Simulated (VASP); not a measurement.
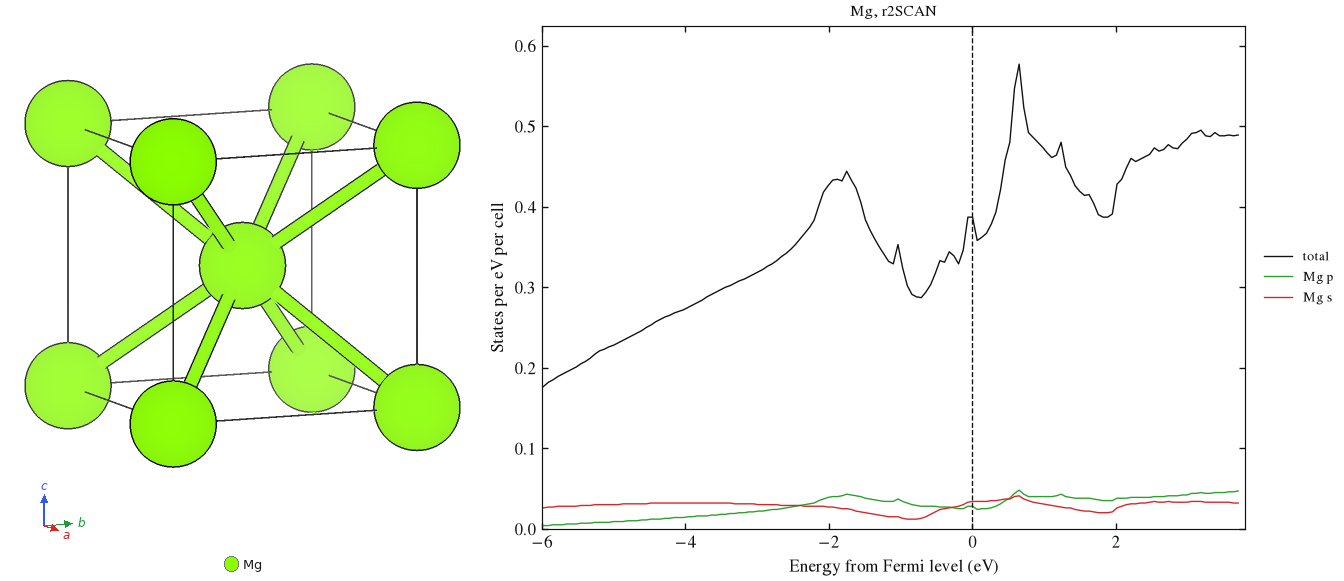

Density of states, beside the structure. Energies are counted from the Fermi level. The partial curves are projected inside the PAW spheres; the rest of the total lies in parts that aren't drawn and between the spheres.

Calculation on bcc Mg, space group Im-3m (No. 229), 1 atom in the primitive cell; cubic a = 3.558 Å.

Computed with VASP: r2SCAN, VASP PAW PBE potentials, release 64 (Mg), no spin polarisation, no spin-orbit coupling, 16×16×16 k mesh in the self-consistent step, 520 eV cutoff, tetrahedron occupations.

> What is the density of states at the Fermi level?

It is a metal. The density of states at the Fermi level is about 0.36 per eV and cell (mean within 0.25 eV).

The density of states comes from the program's own step for it, whose mesh and broadening can differ from those of the self-consistent step. The PAW data sets were made with another functional. The cell was built by a generator and needn't be a form met in nature.

The VASP run behind this needed 18 s (wall time) on one MPI rank of Intel Xeon 6975P-C (Granite Rapids). Launch command: `mpirun -np 1 vasp_std > vasp.out`. The host was shared, so the time is rough.
